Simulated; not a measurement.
# SiH₃O (doublet): inputs that go wrong at distance Si1–O2 = 5.526 Å

2 inputs are run for SiH₃O (doublet) as typed; the log has to tell whether the result can be used and what must change.

The runs use an electronic-structure code, Gaussian basis; the settings change from run to run.

## (1) The geometry

The geometry derives from a PBE0/def2-TZVP stationary point (not a proven minimum). One bond is set to the value named and the two fragments are kept rigid.

5 atoms, charge 0, spin multiplicity 2.

Atoms are counted from 1 here; the program's logs count them from 0.

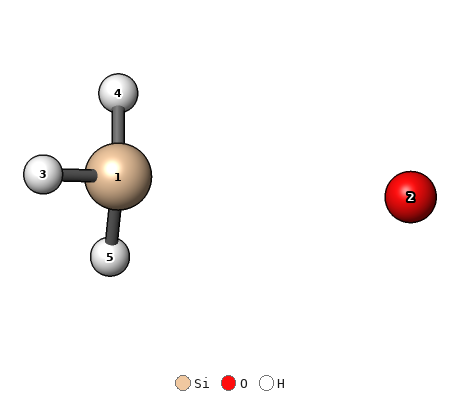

The structure; silicon light orange, oxygen red, hydrogen white; atoms are numbered from 1 in the order of the file.

## (2) Input 1

Contents of in.yaml:

```yaml
crystal:
  periodic: [false, false, false]
  atoms:
    - {symbol: Si, position_ang: [0.024680, -0.000002, 1.846487]}
    - {symbol: O, position_ang: [-0.062070, 0.000005, -3.678832]}
    - {symbol: H, position_ang: [1.496889, -0.000116, 2.096893]}
    - {symbol: H, position_ang: [-0.599561, 1.217948, 2.423783]}
    - {symbol: H, position_ang: [-0.599749, -1.217856, 2.423783]}
basis:
  gaussian: {orbitals: cc-pVDZ}
magnetization: {spin_polarized: false, initial_magnetization: 1}
hamiltonian: {xc: {name: PBE0}}
correlation: {method: fic_mrcisd_q, electrons: valence}
scf: {omitted_lower_state_checks: [cluster_reference]}
```

The run is started by

```
$ dft run in.yaml --threads 1 --pin off --events-out ev --progress --plain --max-ram 2393MiB
```

What it wrote:

```text
Error: this correlation method needs an active space: name one as the reference
```

Run time: 0.03 s. Hardware: 1 thread of Arm Neoverse V1, shared host.

Diagnosis: The run was refused. This method needs an active space and has none. Fix: add an active_space block.

## (3) Input 2

Contents of in.yaml:

```yaml
crystal:
  periodic: [false, false, false]
  atoms:
    - {symbol: Si, position_ang: [0.024680, -0.000002, 1.846487]}
    - {symbol: O, position_ang: [-0.062070, 0.000005, -3.678832]}
    - {symbol: H, position_ang: [1.496889, -0.000116, 2.096893]}
    - {symbol: H, position_ang: [-0.599561, 1.217948, 2.423783]}
    - {symbol: H, position_ang: [-0.599749, -1.217856, 2.423783]}
basis:
  gaussian: {orbitals: cc-pVDZ}
magnetization: {spin_polarized: true, initial_magnetization: 1}
correlation: {method: mp2, electrons: valence}
symmetry: c1
```

Same command.

What it wrote:

```text
Error: YAML parse error: error: line 13 column 1: unknown field `symmetry`, expected one of crystal, accuracy, basis, kpoints, hamiltonian, magnetization, projection, total_charge, correlation, batch, efield, external_charges, scf, relax, neb, saddle, md, ramp, phonons, dielectric, real_time, elastic, magnetic_configurations, gw, evaluate, workflow, output, checkpoint, execution
  --> <input>:13:1
   |
11 | magnetization: {spin_polarized: true, initial_magnetization: 1}
12 | correlation: {method: mp2, electrons: valence}
13 | symmetry: c1
   | ^ unknown field `symmetry`, expected one of crystal, accuracy, basis, kpoints, hamiltonian, magnetization, projection, total_charge, correlation, batch, efield, external_charges, scf, relax, neb, saddle, md, ramp, phonons, dielectric, real_time, elastic, magnetic_configurations, gw, evaluate, workflow, output, checkpoint, execution
```

It took 0.03 s on 1 thread of Arm Neoverse V1, shared host.

**Diagnosis.** The run was refused. The input holds a key that the program doesn't read here. To mend it, remove it or spell it as the reference does.

## (4) How the runs ended

```tsv
input	level	ended	cause	time
1	'fic_mrcisd_q'/cc-pVDZ	refused	this method needs an active space and has none	0.03 s
2	MP2 on UHF/cc-pVDZ	refused	the input holds a key that the program doesn't read here	0.03 s
```

2 refused.
